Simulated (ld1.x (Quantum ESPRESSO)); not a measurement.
# Pseudopotential generation for Fe

- system: iron (Fe, Z = 26), core [Ne], reference valence 3s2 3p6 3d6 4s1 4p0 (an ion of charge +1), valence charge 16.
- method: PAW potential, PBE, scalar-relativistic, made with ld1.x (Quantum ESPRESSO) 7.5

Input file:
```
 &input
   title='Fe', zed=26., rel=1, dft='PBE', iswitch=3,
   config='[Ar] 3d6 4s1 4p0',
   nld=3, rlderiv=1.90, eminld=-10.0, emaxld=5.0, deld=0.04
 /
 &inputp
   pseudotype=3, lpaw=.true., tm=.true., lloc=-2, rcloc=1.05,
   nlcc=.true., rcore=0.95,
   which_augfun='PSQ', rmatch_augfun_nc=.true.,
   file_pseudopw='Fe.UPF', file_wfcaegen='ae.wfc', file_wfcncgen='nc.wfc', file_beta='beta', file_chi='chi', file_wfcusgen='us.wfc'
 /
6
3S  1  0   2.00   0.00  1.15  1.30  0.0
4S  2  0   1.00   0.00  1.15  1.30  0.0
3P  2  1   6.00   0.00  1.30  1.75  0.0
4P  3  1   0.00   0.00  1.30  1.75  0.0
3D  3  2   6.00   0.00  1.00  1.35  0.0
3D  3  2   0.00   0.70  1.00  1.35  0.0
 &test
   configts(1)='3s2 3p6 3d6 4s1 4p0'
 /
```

Input of the test run:
```
 &input
   title='Fe', zed=26., rel=1, dft='PBE', iswitch=2,
   config='[Ar] 3d6 4s1 4p0'
 /
 &test
   file_pseudo='Fe.UPF', nconf=8,
   configts(1)='3s2 3p6 3d6 4s1 4p0',
   configts(2)='3s2 3p6 3d6 4s2 4p0',
   configts(3)='3s2 3p6 3d6 4s0 4p0',
   configts(4)='3s2 3p6 3d5 4s0 4p0',
   configts(5)='3s2 3p6 3d6.5 4s1.5 4p0',
   configts(6)='3s2 3p6 3d6 4s1.5 4p0',
   configts(7)='3s2 3p5 3d6 4s2 4p0',
   configts(8)='3s2 3p6 3d5 4s2 4p0'
 /
```

Hardware: 1 CPU thread, shared host.

Run as:
```bash
ld1.x < Fe.in > Fe.out
```

Log:
```
     Program LD1 v.7.5
     --------------------------- All-electron run ----------------------------

     Fe
     scalar relativistic calculation

     atomic number is 26.00
     dft =PBE   lsd =0 sic =0 latt =0  beta=0.20 tr2=1.0E-14
     Exchange-correlation= PBE
                           (   1   4   3   4   0   0   0)
     mesh =1191 r(mesh) = 101.18024 a.u. xmin = -7.00 dx = 0.01250
     1 Ry =  13.60569312 eV, c = 137.03599908

     n l     nl                  e(Ry)          e(Ha)          e(eV)
     1 0     1S 1( 2.00)      -515.0429      -257.5214     -7007.5154
     2 0     2S 1( 2.00)       -60.8662       -30.4331      -828.1266
     2 1     2P 1( 6.00)       -51.9540       -25.9770      -706.8701
     3 0     3S 1( 2.00)        -7.5368        -3.7684      -102.5433
     3 1     3P 1( 6.00)        -5.0407        -2.5203       -68.5819
     3 2     3D 1( 6.00)        -1.1727        -0.5864       -15.9558
     4 0     4S 1( 1.00)        -0.9061        -0.4531       -12.3284
     4 1     4P 1( 0.00)        -0.5394        -0.2697        -7.3388

     final scf error:  4.8E-15 reached in  24 iterations

     Etot =   -2544.260749 Ry,   -1272.130374 Ha,  -34616.430970 eV

     Ekin =    2574.723778 Ry,    1287.361889 Ha,   35030.901602 eV
     Encl =   -6068.657761 Ry,   -3034.328881 Ha,  -82568.295171 eV
     Eh   =    1060.392015 Ry,     530.196007 Ha,   14427.368343 eV
     Exc  =    -110.718780 Ry,     -55.359390 Ha,   -1506.405744 eV

     normalization and overlap integrals

     s(1S/1S) =  1.000000  <r> =   0.0585  <r2> =    0.0046  r(max) =   0.0385
     s(2S/2S) =  1.000000  <r> =   0.2669  <r2> =    0.0841  r(max) =   0.2213
     s(2P/2P) =  1.000000  <r> =   0.2355  <r2> =    0.0682  r(max) =   0.1790
     s(3S/3S) =  1.000000  <r> =   0.8110  <r2> =    0.7595  r(max) =   0.6990
     s(3P/3P) =  1.000000  <r> =   0.8581  <r2> =    0.8689  r(max) =   0.7167
     s(3D/3D) =  1.000000  <r> =   1.1118  <r2> =    1.6372  r(max) =   0.7078
     s(4S/4S) =  1.000000  <r> =   2.7108  <r2> =    8.4179  r(max) =   2.2920
     s(4P/4P) =  1.000000  <r> =   3.4483  <r2> =   13.7228  r(max) =   2.8346

     ------------------------ End of All-electron run ------------------------

     --------------------- Generating PAW atomic setup --------------------

      Generating local potential from pseudized AE potential:
      Matching radius rcloc =   1.0500
      Enforcing V''(0)=0 (lloc=-2)

      Local pseudo, rcloc= 1.043 Estimated cut-off energy=    28.94 Ry

      Computing core charge for nlcc:

       r > 0.96 : true rho core
       r < 0.96 : rho core = a sin(br)/r    a=   0.03  b=   3.06

      Integrated core pseudo-charge :   0.01
      Wfc-us  3S rcutus= 1.306  Estimated cut-off energy=    31.52 Ry
      Wfc-us  4S rcutus= 1.306  Estimated cut-off energy=    64.05 Ry
      Wfc-us  3P rcutus= 1.763  Estimated cut-off energy=    28.05 Ry
      Wfc-us  4P rcutus= 1.763  Estimated cut-off energy=    53.39 Ry
      Wfc-us  3D rcutus= 1.339  Estimated cut-off energy=    64.26 Ry
      Wfc-us  3D rcutus= 1.339  Estimated cut-off energy=    89.09 Ry

     Required augmentation: PSQ   radius:    1.750000

     Q pseudized with Bessel functions
     Expected ecutrho=     407.7842 due to l1=  2   l2=  2

     Estimated PAW energy = -327.965056 Ryd

     The PAW screened D coefficients
     4.36699     2.40694     0.00000     0.00000     0.00000     0.00000
     2.40694     0.83856     0.00000     0.00000     0.00000     0.00000
     0.00000     0.00000    -3.68276     0.67109     0.00000     0.00000
     0.00000     0.00000     0.67109    -0.14808     0.00000     0.00000
     0.00000     0.00000     0.00000     0.00000    -1.85328    -1.11890
     0.00000     0.00000     0.00000     0.00000    -1.11890    -0.69013

     The PAW descreened D coefficients (US)
    -0.06477    -3.45314     0.00000     0.00000     0.00000     0.00000
    -3.45314    -0.92734     0.00000     0.00000     0.00000     0.00000
     0.00000     0.00000     4.58009    -0.36212     0.00000     0.00000
     0.00000     0.00000    -0.36212   -20.49111     0.00000     0.00000
     0.00000     0.00000     0.00000     0.00000     2.61146     2.04167
     0.00000     0.00000     0.00000     0.00000     2.04167     1.55770

     ------------------- End of pseudopotential generation -------------------

     --------------------------- All-electron run ----------------------------

     Fe
     scalar relativistic calculation

     atomic number is 26.00
     dft = SLA  PW   PBX  PBC   lsd =0 sic =0 latt =0  beta=0.20 tr2=1.0E-14
     Exchange-correlation=  SLA  PW   PBX  PBC
                           (   1   4   3   4   0   0   0)
     mesh =1191 r(mesh) = 101.18024 a.u. xmin = -7.00 dx = 0.01250
     1 Ry =  13.60569312 eV, c = 137.03599908

     n l     nl                  e(Ry)          e(Ha)          e(eV)
     1 0     1S 1( 2.00)      -515.0429      -257.5214     -7007.5154
     2 0     2S 1( 2.00)       -60.8662       -30.4331      -828.1266
     2 1     2P 1( 6.00)       -51.9540       -25.9770      -706.8701
     3 0     3S 1( 2.00)        -7.5368        -3.7684      -102.5433
     3 1     3P 1( 6.00)        -5.0407        -2.5203       -68.5819
     3 2     3D 1( 6.00)        -1.1727        -0.5864       -15.9558
     4 0     4S 1( 1.00)        -0.9061        -0.4531       -12.3284
     4 1     4P 1( 0.00)        -0.5394        -0.2697        -7.3388

     final scf error:  4.8E-15 reached in  24 iterations

     Etot =   -2544.260749 Ry,   -1272.130374 Ha,  -34616.430970 eV

     Ekin =    2574.723778 Ry,    1287.361889 Ha,   35030.901602 eV
     Encl =   -6068.657761 Ry,   -3034.328881 Ha,  -82568.295171 eV
     Eh   =    1060.392015 Ry,     530.196007 Ha,   14427.368343 eV
     Exc  =    -110.718780 Ry,     -55.359390 Ha,   -1506.405744 eV

     normalization and overlap integrals

     s(1S/1S) =  1.000000  <r> =   0.0585  <r2> =    0.0046  r(max) =   0.0385
     s(2S/2S) =  1.000000  <r> =   0.2669  <r2> =    0.0841  r(max) =   0.2213
     s(2P/2P) =  1.000000  <r> =   0.2355  <r2> =    0.0682  r(max) =   0.1790
     s(3S/3S) =  1.000000  <r> =   0.8110  <r2> =    0.7595  r(max) =   0.6990
     s(3P/3P) =  1.000000  <r> =   0.8581  <r2> =    0.8689  r(max) =   0.7167
     s(3D/3D) =  1.000000  <r> =   1.1118  <r2> =    1.6372  r(max) =   0.7078
     s(4S/4S) =  1.000000  <r> =   2.7108  <r2> =    8.4179  r(max) =   2.2920
     s(4P/4P) =  1.000000  <r> =   3.4483  <r2> =   13.7228  r(max) =   2.8346

     ------------------------ End of All-electron run ------------------------

     Computing logarithmic derivative in   1.88829
     Computing logarithmic derivative in   1.88829
     Computing the partial wave expansion
     R is outside the sphere for l=    0 j= 0.00
     R is outside the sphere for l=    0 j= 0.00
     R is outside the sphere for l=    1 j= 0.00
     R is outside the sphere for l=    1 j= 0.00
     R is outside the sphere for l=    2 j= 0.00
     R is outside the sphere for l=    2 j= 0.00

     ---------------------- Testing the pseudopotential ----------------------

     Fe
     scalar relativistic calculation

     atomic number is 26.00   valence charge is 16.00
     dft = SLA  PW   PBX  PBC   lsd =0 sic =0 latt =0  beta=0.20 tr2=1.0E-14
     mesh =1191 r(mesh) = 101.18024 xmin = -7.00 dx = 0.01250

     n l     nl             e AE (Ry)        e PS (Ry)    De AE-PS (Ry)
     1 0     3S   1( 2.00)       -7.53679       -7.53675       -0.00004
     2 1     3P   1( 6.00)       -5.04068       -5.04065       -0.00003
     3 2     3D   1( 6.00)       -1.17273       -1.17271       -0.00002
     2 0     4S   1( 1.00)       -0.90612       -0.90611       -0.00001
     3 1     4P   1( 0.00)       -0.53939       -0.53938       -0.00001

     eps = 7.6E-15  iter = 10

     Etot =   -2544.260749 Ry,   -1272.130374 Ha,  -34616.430970 eV
     Etotps =  -327.965053 Ry,    -163.982526 Ha,   -4462.191860 eV

     Ekin =     279.407585 Ry,     139.703792 Ha,    3801.533858 eV
     Encl =    -697.854201 Ry,    -348.927100 Ha,   -9494.790098 eV
     Ehrt =     201.200463 Ry,     100.600232 Ha,    2737.471758 eV
     Ecxc =    -110.718900 Ry,     -55.359450 Ha,   -1506.407378 eV
     (Ecc =      -0.004106 Ry,      -0.002053 Ha,      -0.055868 eV)

     ---------------------- End of pseudopotential test ----------------------
```

Output of the test run (extracts):
```
     ---------------------- Testing the pseudopotential ----------------------

     Fe
     scalar relativistic calculation

     atomic number is 26.00   valence charge is 16.00
     dft =SLA  PW   PBX  PBC   lsd =0 sic =0 latt =0  beta=0.20 tr2=1.0E-14
     mesh =1191 r(mesh) = 101.18024 xmin = -7.00 dx = 0.01250

     n l     nl             e AE (Ry)        e PS (Ry)    De AE-PS (Ry)
     1 0     3S   1( 2.00)       -7.53679       -7.53675       -0.00004
     2 1     3P   1( 6.00)       -5.04068       -5.04065       -0.00003
     3 2     3D   1( 6.00)       -1.17273       -1.17271       -0.00002
     2 0     4S   1( 1.00)       -0.90612       -0.90611       -0.00001
     3 1     4P   1( 0.00)       -0.53939       -0.53938       -0.00001

     eps = 7.3E-15  iter = 10

     Etot =   -2544.260749 Ry,   -1272.130374 Ha,  -34616.430970 eV
     Etotps =  -327.965053 Ry,    -163.982526 Ha,   -4462.191860 eV

     Ekin =     279.407586 Ry,     139.703793 Ha,    3801.533876 eV
     Encl =    -697.854202 Ry,    -348.927101 Ha,   -9494.790117 eV
     Ehrt =     201.200463 Ry,     100.600232 Ha,    2737.471760 eV
     Ecxc =    -110.718900 Ry,     -55.359450 Ha,   -1506.407378 eV
     (Ecc =      -0.004106 Ry,      -0.002053 Ha,      -0.055868 eV)

     ---------------------- End of pseudopotential test ----------------------

     ---------------------- Testing the pseudopotential ----------------------

     Fe
     scalar relativistic calculation

     atomic number is 26.00   valence charge is 16.00
     dft =SLA  PW   PBX  PBC   lsd =0 sic =0 latt =0  beta=0.20 tr2=1.0E-14
     mesh =1191 r(mesh) = 101.18024 xmin = -7.00 dx = 0.01250

     n l     nl             e AE (Ry)        e PS (Ry)    De AE-PS (Ry)
     1 0     3S   1( 2.00)       -6.91016       -6.90556       -0.00460
     2 1     3P   1( 6.00)       -4.41305       -4.40862       -0.00444
     3 2     3D   1( 6.00)       -0.55159       -0.54792       -0.00367
     2 0     4S   1( 2.00)       -0.38894       -0.38918        0.00025
     3 1     4P   1( 0.00)       -0.09741       -0.08861       -0.00881  !

     eps = 6.7E-15  iter = 27

     Etot =   -2544.902313 Ry,   -1272.451157 Ha,  -34625.159902 eV
     Etotps =  -328.606820 Ry,    -164.303410 Ha,   -4470.923553 eV
     dEtot_ae =      -0.641565 Ry
     dEtot_ps =      -0.641768 Ry,   Delta E=       0.000203 Ry

     Ekin =     280.758425 Ry,     140.379213 Ha,    3819.912978 eV
     Encl =    -709.136893 Ry,    -354.568446 Ha,   -9648.298945 eV
     Ehrt =     210.889538 Ry,     105.444769 Ha,    2869.298337 eV
     Ecxc =    -111.117891 Ry,     -55.558945 Ha,   -1511.835923 eV
     (Ecc =      -0.004106 Ry,      -0.002053 Ha,      -0.055868 eV)

     ---------------------- End of pseudopotential test ----------------------

     ---------------------- Testing the pseudopotential ----------------------

     Fe
     scalar relativistic calculation

     atomic number is 26.00   valence charge is 16.00
     dft =SLA  PW   PBX  PBC   lsd =0 sic =0 latt =0  beta=0.20 tr2=1.0E-14
     mesh =1191 r(mesh) = 101.18024 xmin = -7.00 dx = 0.01250

     n l     nl             e AE (Ry)        e PS (Ry)    De AE-PS (Ry)
     1 0     3S   1( 2.00)       -8.26651       -8.26926        0.00274
     2 1     3P   1( 6.00)       -5.77068       -5.77334        0.00267
     3 2     3D   1( 6.00)       -1.89018       -1.89247        0.00228
     2 0     4S   1( 0.00)       -1.48462       -1.48475        0.00013
     3 1     4P   1( 0.00)       -1.05088       -1.07203        0.02115  !

     eps = 1.6E-05  iter =201

     Etot =   -2543.069838 Ry,   -1271.534919 Ha,  -34600.227810 eV
     Etotps =  -326.761583 Ry,    -163.380792 Ha,   -4445.817827 eV
     dEtot_ae =       1.190910 Ry
     dEtot_ps =       1.203469 Ry,   Delta E=      -0.012559 Ry

     Ekin =     277.826072 Ry,     138.913036 Ha,    3780.016278 eV
     Encl =    -684.890099 Ry,    -342.445049 Ha,   -9318.404506 eV
     Ehrt =     190.610754 Ry,      95.305377 Ha,    2593.391431 eV
     Ecxc =    -110.308311 Ry,     -55.154156 Ha,   -1500.821031 eV
     (Ecc =      -0.004106 Ry,      -0.002053 Ha,      -0.055868 eV)

     ---------------------- End of pseudopotential test ----------------------
```

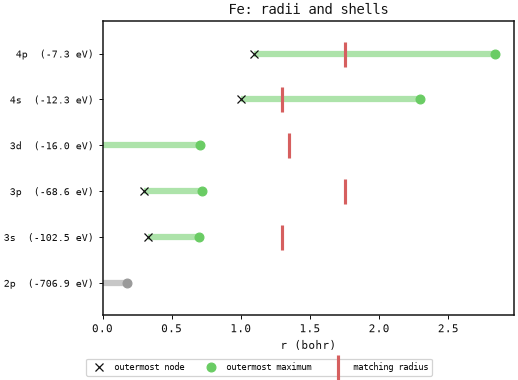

Figure 1. Outer shells of the all-electron reference atom: each bar runs from the outermost node (or the nucleus) to the outermost maximum of u(r); the tick is the radius chosen for the pseudo-wave. Shells without a tick have no pseudo-wave of their own. Levels, nodes and maxima are from ld1.x, scalar-relativistic.

- Radii against the shells: 3s: 1.30 bohr, outside the maximum; 3p: 1.75 bohr, outside the maximum; 3d: 1.35 bohr, outside the maximum; 4s: 1.30 bohr, between node and maximum; 4p: 1.75 bohr, between node and maximum. The p channel couldn't be tested for ghost states or cutoffs, since the overlap operator isn't positive definite there.

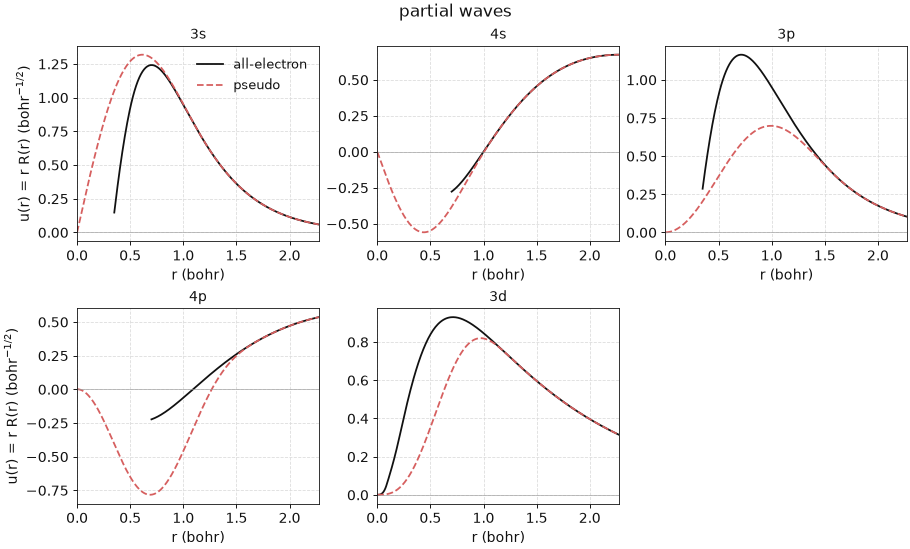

Figure 2. Pseudo-waves (dashed) against the all-electron radial functions (solid). The innermost oscillations of some all-electron curves aren't drawn. Reference configuration 3s2 3p6 3d6 4s1 4p0.

- Matching radii: 3s at 1.30 bohr; 4s at 1.30 bohr; 3p at 1.75 bohr; 4p at 1.75 bohr; 3d at 1.35 bohr. The curves merge smoothly, so the plot gives these only roughly.
- Nodes of the pseudo-waves: 3s has no node; 4s has a node at about 1.0 bohr; 3p has no node; 4p has a node at about 1.3 bohr; 3d has no node. A node in 4s and 4p is allowed, since a lower shell of the same l is also in the valence. The potential isn't sound: its overlap operator has a negative eigenvalue, -1.8.

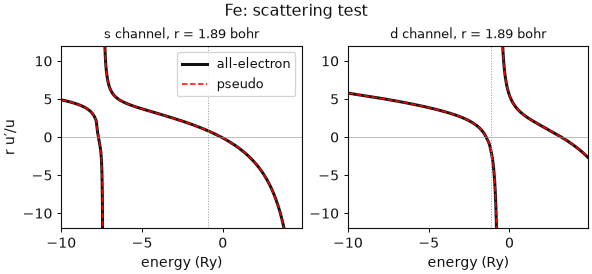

Figure 3. Logarithmic derivatives r u′/u at the test radius against energy, all-electron atom (solid) and pseudo-atom (dashed). Here u = r R(r). The dotted line marks the reference energy of the channel. Not drawn: p: not judged.

- Poles, where the radial function vanishes at the test radius: s: all-electron at -7.4 Ry, pseudo at -7.4 Ry; d: all-electron at -0.7 Ry, pseudo at -0.7 Ry.
- Zeros of the logarithmic derivative: s: all-electron -7.7 and -0.1 Ry, pseudo -7.7 and -0.1 Ry; d: all-electron -1.5 and 3.2 Ry, pseudo -1.5 and 3.2 Ry.

Key numbers:

- outcome: generated, but the overlap operator is not positive, so unusable
- configuration tests: test run stopped at test 3 of 7 (negative rho), 1 before it not solved
- lowest eigenvalue of the overlap operator S in a Bessel basis (separate test): -1.8 (p channel); it is negative, so in a basis up to 400 Ry S is not positive definite
- density cutoff estimated by the generator: 408 Ry
- largest excitation error among the tests solved: +2.8 meV (all-electron minus pseudo) for 3s2 3p6 3d6 4s2 4p0
- range over which the phases arctan(r u′/u) at the test radius agree within 0.05 rad (a looser test near the poles than one of phase shifts): s: over the whole range computed; d: over the whole range computed; p: not judged
- wall time: 2.3 s

Notes:

The p channel couldn't be tested for ghost states or cutoffs, since the overlap operator isn't positive definite there.
